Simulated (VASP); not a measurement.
**AgB4: optical-spectrum calculation (part 1 of 3)**

The run: optical-spectrum calculation of AgB4 (P6/mmm, 5 atoms in the cell). Method and program: Kohn-Sham DFT of a periodic cell, PBE with rVV10, VASP PAW PBE potentials, recommended, release 54, no spin polarisation (VASP 6.6.1).

The structure was built on a prototype by a generator; it need not be a known phase.

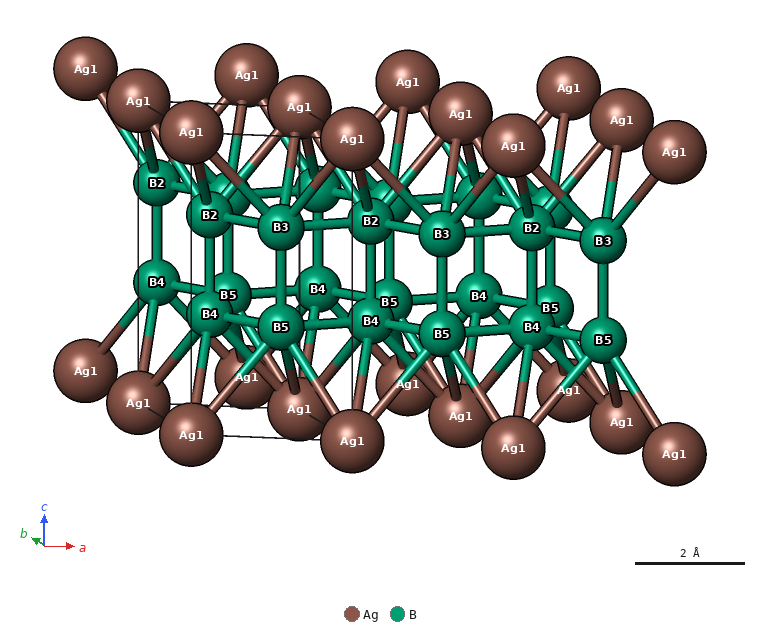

The structure (ball-and-stick view of the cell of the calculation, repeated 3 × 2 × 1, seen slightly off an axis; atoms are numbered from 1 in the order of the input).

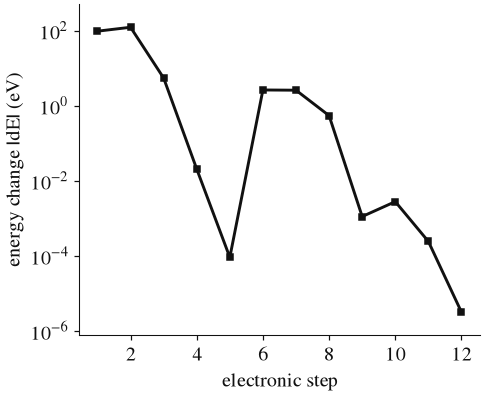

Convergence of the self-consistent field: energy change |dE| against the electronic step. It takes 12 electronic steps. The density is held fixed in the first few steps, and dE rises again when its update begins.

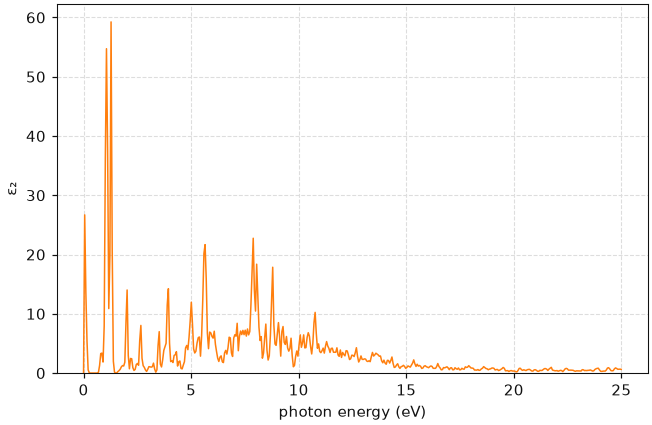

Imaginary part of the dielectric function (first component that the program prints). The highest peak, 59.3, lies at 1.28 eV.

The input that produced these results follows, with the program's output.

**INCAR**
```
PREC = Accurate
ENCUT = 520
EDIFF = 1E-5
ISMEAR = -1
SIGMA = 0.02
LREAL = F
LASPH = T
NELM = 80
ALGO = Normal
ISIF = 2
LWAVE = F
LCHARG = F
GGA = PE
LUSE_VDW = T
IVDW_NL = 2
BPARAM = 10.0
CPARAM = 0.0093
LOPTICS = T
NBANDS = 36
NEDOS = 1000
CSHIFT = 0.05
LMAXMIX = 4
```

**KPOINTS**
```
regular mesh
0
Gamma
  10 10 5
```

**POSCAR**
```
AgB4
3.0321
    1.000009894133      0.000000000000      0.000000000000
   -0.500006596089      0.866036740213      0.000000000000
    0.000000000000      0.000000000000      1.879469674483
Ag B
1 4
Direct
    0.0000000000      0.0000000000      0.0000000000
    0.3333300000      0.6666700000      0.6649500000
    0.6666700000      0.3333300000      0.6649500000
    0.3333300000      0.6666700000      0.3350500000
    0.6666700000      0.3333300000      0.3350500000
```

Launch command:
```bash
cat potpaw_PBE.54/Ag/POTCAR potpaw_PBE.54/B/POTCAR > POTCAR
mpirun -np 1 vasp_std > vasp.out
```

**OSZICAR**
```
N       E                     dE             d eps       ncg     rms          rms(c)
DAV:   1     0.965444771065E+02    0.96544E+02   -0.93757E+03  6704   0.580E+02
DAV:   2    -0.261615380060E+02   -0.12271E+03   -0.11171E+03  7824   0.166E+02
DAV:   3    -0.316267444061E+02   -0.54652E+01   -0.53234E+01  7944   0.323E+01
DAV:   4    -0.316473356545E+02   -0.20591E-01   -0.20583E-01  7792   0.193E+00
DAV:   5    -0.316474271257E+02   -0.91471E-04   -0.91468E-04  7744   0.129E-01    0.156E+01
DAV:   6    -0.290229433314E+02    0.26245E+01   -0.50020E+01  7192   0.383E+01    0.265E+01
DAV:   7    -0.264366078188E+02    0.25863E+01   -0.31280E+00  7192   0.146E+01    0.916E+00
DAV:   8    -0.258927044748E+02    0.54390E+00   -0.10461E+00  7592   0.986E+00    0.152E+00
DAV:   9    -0.258915873554E+02    0.11171E-02   -0.92681E-02  8036   0.144E+00    0.597E-01
DAV:  10    -0.258888011692E+02    0.27862E-02   -0.10016E-02  7616   0.991E-01    0.136E-01
DAV:  11    -0.258885584836E+02    0.24269E-03   -0.15144E-03  7416   0.276E-01    0.323E-02
DAV:  12    -0.258885616661E+02   -0.31825E-05   -0.72540E-05  7856   0.410E-02
   1 F= -.25888562E+02 E0= -.25887482E+02  d E =-.215941E-02
 imaginary and real dielectric function
```

**Parts of OUTCAR**
```
PREC = Accurate
   ENCUT = 520
   EDIFF = 1E-5
   ISMEAR = -1
   LREAL = F
   LASPH = T
   NELM = 80
   ISIF = 2
   GGA = PE
   IVDW_NL = 2
   BPARAM = 10.0

 ion  position               nearest neighbor table
   1  0.000  0.000  0.000-   2 2.59   3 2.59   4 2.59   5 2.59   3 2.59   5 2.59   2 2.59   4 2.59
                             3 2.59   5 2.59   2 2.59   4 2.59
   2  0.333  0.667  0.665-   3 1.75   3 1.75   3 1.75   4 1.88   1 2.59   1 2.59   1 2.59
   3  0.667  0.333  0.665-   2 1.75   2 1.75   2 1.75   5 1.88   1 2.59   1 2.59   1 2.59
   4  0.333  0.667  0.335-   5 1.75   5 1.75   5 1.75   2 1.88   1 2.59   1 2.59   1 2.59
   5  0.667  0.333  0.335-   4 1.75   4 1.75   4 1.75   3 1.88   1 2.59   1 2.59   1 2.59

  LATTYP: Found a hexagonal cell.
 ALAT       =     3.0321300000
 C/A-ratio  =     1.8794510789

  Lattice vectors:

 A1 = (   3.0321300000,   0.0000000000,   0.0000000000)
 A2 = (  -1.5160700000,   2.6259100000,   0.0000000000)
 A3 = (   0.0000000000,   0.0000000000,   5.6987400000)

Analysis of symmetry for initial positions (statically):
=====================================================================
 Subroutine PRICEL returns:
 Original cell was already a primitive cell.

 Routine SETGRP: Setting up the symmetry group for a
 hexagonal supercell.

 Subroutine GETGRP returns: Found  8 space group operations
 (whereof  8 operations were pure point group operations)
 out of a pool of 24 trial point group operations.

The static configuration has the point symmetry D_2h.

Analysis of symmetry for dynamics (positions and initial velocities):
=====================================================================
 Subroutine PRICEL returns:
 Original cell was already a primitive cell.

 Routine SETGRP: Setting up the symmetry group for a
 hexagonal supercell.

 Subroutine GETGRP returns: Found  8 space group operations
 (whereof  8 operations were pure point group operations)
 out of a pool of 24 trial point group operations.

The dynamic configuration has the point symmetry D_2h.

 Subroutine INISYM returns: Found  8 space group operations
 (whereof  8 operations are pure point group operations),
 and found     1 'primitive' translations

----------------------------------------------------------------------------------------

                                     Primitive cell

  volume of cell :      45.3739

  direct lattice vectors                    reciprocal lattice vectors
     3.032130000  0.000000000  0.000000000     0.329801163  0.190410810  0.000000000
    -1.516070000  2.625910000  0.000000000     0.000000000  0.380820363  0.000000000
     0.000000000  0.000000000  5.698740000     0.000000000  0.000000000  0.175477386

  length of vectors
     3.032130000  3.032139768  5.698740000     0.380821590  0.380820363  0.175477386

  position of ions in fractional coordinates (direct lattice)
     0.000000000  0.000000000  0.000000000
     0.333330000  0.666670000  0.664950000
     0.666670000  0.333330000  0.664950000
     0.333330000  0.666670000  0.335050000
     0.666670000  0.333330000  0.335050000

  ion indices of the primitive-cell ions
   primitive index   ion index
                 1           1
                 2           2
                 3           3
                 4           4
                 5           5

----------------------------------------------------------------------------------------

 KPOINTS: regular mesh

Automatic generation of k-mesh.
 Grid dimensions read from file:
 generate k-points for:   10   10    5

 Generating k-lattice:

  Cartesian coordinates                     Fractional coordinates (reciprocal lattice)
     0.032980116  0.019041081  0.000000000     0.100000000  0.000000000  0.000000000
     0.000000000  0.038082036  0.000000000     0.000000000  0.100000000  0.000000000
     0.000000000  0.000000000  0.035095477     0.000000000  0.000000000  0.200000000

  Length of vectors
     0.038082159  0.038082036  0.035095477

  Shift w.r.t. Gamma in fractional coordinates (k-lattice)
     0.000000000  0.000000000  0.000000000

 Subroutine IBZKPT returns following result:
 ===========================================

 Found     93 irreducible k-points:

 Following reciprocal coordinates:
            Coordinates               Weight
  0.000000  0.000000  0.000000      1.000000
  0.100000  0.000000  0.000000      4.000000
 -0.100000  0.100000  0.000000      2.000000
  0.200000  0.000000  0.000000      4.000000
 -0.200000  0.200000  0.000000      2.000000
  0.300000  0.000000  0.000000      4.000000
 -0.300000  0.300000  0.000000      2.000000
  0.400000  0.000000  0.000000      4.000000
 -0.400000  0.400000  0.000000      2.000000
  0.500000  0.000000  0.000000      2.000000
  0.500000  0.500000  0.000000      1.000000
  0.100000  0.100000  0.000000      2.000000
 -0.100000  0.200000  0.000000      4.000000
  0.200000  0.100000  0.000000      4.000000
 -0.100000  0.300000  0.000000      4.000000
 -0.300000  0.200000  0.000000      4.000000
  0.300000  0.100000  0.000000      4.000000
 -0.100000  0.400000  0.000000      4.000000
 -0.400000  0.300000  0.000000      4.000000
  0.400000  0.100000  0.000000      4.000000
 -0.100000  0.500000  0.000000      4.000000
  0.500000  0.400000  0.000000      4.000000
  0.200000  0.200000  0.000000      2.000000
 -0.200000  0.400000  0.000000      4.000000
 [... further k-points ...]
   k-points           NKPTS =     93   k-points in BZ     NKDIM =     93   number of bands    NBANDS=     36
   number of dos      NEDOS =   1000   number of ions     NIONS =      5
   total plane-waves  NPLWV =  24192
   dimension x,y,z NGX =    24 NGY =   24 NGZ =   42
   dimension x,y,z NGXF=    48 NGYF=   48 NGZF=   84
   ions per type =               1   4
   NGX,Y,Z   is equivalent  to a cutoff of  13.16, 13.16, 12.25 a.u.
   NGXF,Y,Z  is equivalent  to a cutoff of  26.32, 26.32, 24.50 a.u.
 SYSTEM =  unknown system
   PREC   = accura    normal or accurate (medium, high low for compatibility)
   ISTART =      0    job   : 0-new  1-cont  2-samecut
   ICHARG =      2    charge: 1-file 2-atom 10-const
   ISPIN  =      1    spin polarized calculation?
   LNONCOLLINEAR =      F non collinear calculations
   LSORBIT =      F    spin-orbit coupling
   LASPH  =      T    aspherical Exc in radial PAW
   ENCUT  =  520.0 eV  38.22 Ry    6.18 a.u.   5.64  5.64 10.60*2*pi/ulx,y,z
   NELM   =     80;   NELMIN=  2; NELMDL= -5     # of ELM steps
   EDIFF  = 0.1E-04   stopping-criterion for ELM
   LREAL  =      F    real-space projection
   EDIFFG = 0.1E-03   stopping-criterion for IOM
   NSW    =      0    number of steps for IOM
   IBRION =     -1    ionic relax: 0-MD 1-quasi-New 2-CG
   NFREE  =      0    steps in history (QN), initial steepest desc. (CG)
   ISIF   =      2    stress and relaxation
   ISYM   =      2    0-nonsym 1-usesym 2-fastsym
   POTIM  = 0.5000    time-step for ionic-motion
   TEBEG  =    0.0;   TEEND  =   0.0 temperature during run
   PSTRESS=    0.0 pullay stress
   NELECT =      23.0000    total number of electrons
   NUPDOWN=      -1.0000    fix difference up-down
   EMIN   =  10.00;   EMAX   =-10.00  energy-range for DOS
   EFERMI =   0.00;   METHOD = LEGACY
   ISMEAR =    -1;   SIGMA  =   0.02  broadening in eV -4-tet -1-fermi 0-gaus
   EFERMI_NEDOS =   21; number of points for ismear=-14 and -15
   IALGO  =     38    algorithm
   IMIX   =      4    mixing-type and parameters
     AMIX     =   0.40;   BMIX     =  1.00
     AMIX_MAG =   1.60;   BMIX_MAG =  1.00
  volume/ion in A,a.u.               =       9.07        61.24
  Fermi-wavevector in a.u.,A,eV,Ry     =   1.305315  2.466687 23.182244  1.703847
  Thomas-Fermi vector in A             =   2.436192
   LORBIT       =      0    0 simple, 1 ext, 2 COOP (PROOUT), +10 PAW based schemes
   GGA     = PE    functional components
   LHFCALC =     F    Hartree Fock is set to
   AEXX    =    0.0000 exact exchange contribution
   IVDW_NL    =     2    kernel type
   BPARAM     =10.0000
   IVDW    =     0    specifies the selected vdW correction
   LEPSILON=     F    determine dielectric tensor
   LRPA    =     F    only Hartree local field effects (RPA)
 non-spin polarized calculation
  energy-cutoff  :      520.00
  volume of cell :       45.37
 maximum number of plane-waves:      1239
   NGX = 11   NGY = 11   NGZ = 21

 number of electron      22.9999998 magnetization

 Free energy of the ion-electron system (eV)
  ---------------------------------------------------
  ext. energy  EPLUGINS =         0.00000000
  ---------------------------------------------------
  free energy    TOTEN  =       -25.88856167 eV

  energy without entropy =      -25.88640226  energy(sigma->0) =      -25.88748196

 E-fermi :   7.3584     XC(G=0): -12.0840     alpha+bet :-14.8432

 val. band max:        7.3471146516   @ k =   0.3000   0.0000   0.4000
 cond. band min:       7.3812662175   @ k =  -0.4000   0.4000   0.2000
 fundamental gap:      0.0341515659
 Fermi energy:         7.3584184914

 k-point     1 :       0.0000    0.0000    0.0000
  band No.  band energies     occupation
      1      -6.6548      2.00000
      2      -2.5037      2.00000
      3      -0.8494      2.00000
      4       1.8638      2.00000
      5       1.9857      2.00000
      6       1.9857      2.00000
      7       2.8042      2.00000
      8       2.8042      2.00000
      9       6.6882      2.00000
     10       6.6887      2.00000
     11       9.0113      0.00000
     12       9.0118      0.00000
     13      11.0384      0.00000
     14      11.8457      0.00000
     15      12.3173      0.00000
     16      13.2585      0.00000
     17      13.2591      0.00000
     18      15.5810      0.00000
     19      16.9603      0.00000
     20      16.9610      0.00000
     21      17.1769      0.00000
     22      21.6933      0.00000
     23      23.5961      0.00000

 k-point     2 :       0.1000    0.0000    0.0000
  band No.  band energies     occupation
      1      -6.4821      2.00000
      2      -2.3965      2.00000
      3      -0.6254      2.00000
      4       1.8747      2.00000
      5       1.9301      2.00000
      6       2.0980      2.00000
      7       2.7455      2.00000
      8       2.7469      2.00000
      9       5.7985      2.00000
     10       6.2950      2.00000
     11       8.4890      0.00000
     12       8.8114      0.00000
     13      11.2735      0.00000
     14      11.8570      0.00000
     15      12.3519      0.00000
     16      13.4233      0.00000
     17      14.0123      0.00000
     18      15.6599      0.00000
     19      16.6526      0.00000
     20      17.4685      0.00000
     21      17.5416      0.00000
     22      22.4126      0.00000
     23      22.6390      0.00000

 k-point     3 :      -0.1000    0.1000    0.0000
  band No.  band energies     occupation
      1      -6.4821      2.00000
      2      -2.3965      2.00000
      3      -0.6254      2.00000
      4       1.8747      2.00000
      5       1.9301      2.00000
      6       2.0980      2.00000
      7       2.7455      2.00000
      8       2.7469      2.00000
      9       5.7987      2.00000
     10       6.2947      2.00000
     11       8.4893      0.00000
     12       8.8110      0.00000
     13      11.2735      0.00000
     14      11.8570      0.00000
     15      12.3519      0.00000
     16      13.4229      0.00000
     17      14.0128      0.00000
     18      15.6599      0.00000
     19      16.6525      0.00000
     20      17.4682      0.00000
     21      17.5421      0.00000
     22      22.4125      0.00000
     23      22.6389      0.00000

 k-point     4 :       0.2000    0.0000    0.0000
  band No.  band energies     occupation
      1      -5.9677      2.00000
      2      -2.0854      2.00000
      3      -0.0069      2.00000
      4       1.6012      2.00000
      5       2.0435      2.00000
      6       2.4075      2.00000
      7       2.5858      2.00000
      8       2.5931      2.00000
      9       4.0855      2.00000
     10       5.4903      2.00000
     11       7.3062      1.86327
     12       8.3748      0.00000
     13      11.0805      0.00000
     14      11.9276      0.00000
     15      12.4704      0.00000
     16      13.5399      0.00000
     17      15.8523      0.00000
     18      15.8676      0.00000
     19      16.3328      0.00000
     20      18.0932      0.00000
     21      19.0784      0.00000
     22      20.4378      0.00000
     23      20.9705      0.00000

 k-point     5 :      -0.2000    0.2000    0.0000
  band No.  band energies     occupation
      1      -5.9677      2.00000
      2      -2.0854      2.00000
      3      -0.0069      2.00000
      4       1.6012      2.00000
      5       2.0435      2.00000
      6       2.4075      2.00000
      7       2.5858      2.00000
      8       2.5931      2.00000
      9       4.0857      2.00000
     10       5.4901      2.00000
     11       7.3064      1.86199
     12       8.3745      0.00000
     13      11.0805      0.00000
     14      11.9276      0.00000
     15      12.4704      0.00000
     16      13.5398      0.00000
     17      15.8522      0.00000
     18      15.8679      0.00000
     19      16.3327      0.00000
     20      18.0930      0.00000
     21      19.0788      0.00000
     22      20.4376      0.00000
     23      20.9705      0.00000

 [... the levels of 18 k-points are left out ...]

 k-point    24 :      -0.2000    0.4000    0.0000
  band No.  band energies     occupation
      1      -4.6275      2.00000
      2      -1.3280      2.00000
      3       0.6802      2.00000
      4       1.2911      2.00000
      5       1.8115      2.00000
      6       1.8133      2.00000
      7       2.2857      2.00000
      8       2.7209      2.00000
      9       3.3176      2.00000
     10       3.9452      2.00000
     11       6.1035      2.00000
     12       6.7871      2.00000
     13       9.6637      0.00000
     14      12.7079      0.00000
     15      13.4213      0.00000
     16      14.4976      0.00000
     17      15.3867      0.00000
     18      16.0246      0.00000
     19      16.1639      0.00000
     20      17.7118      0.00000
     21      19.7333      0.00000
     22      22.0359      0.00000
     23      23.0443      0.00000

 [... further k-points ...]

 [bands above 23 left out]

------------------------ aborting loop because EDIFF is reached ----------------------------------------
```

Time and hardware: the VASP run behind this (5 atoms in its input) needed 60 s of wall time on one MPI rank of Intel Xeon 6975P-C (Granite Rapids). The host was shared with other jobs, which can slow a run.
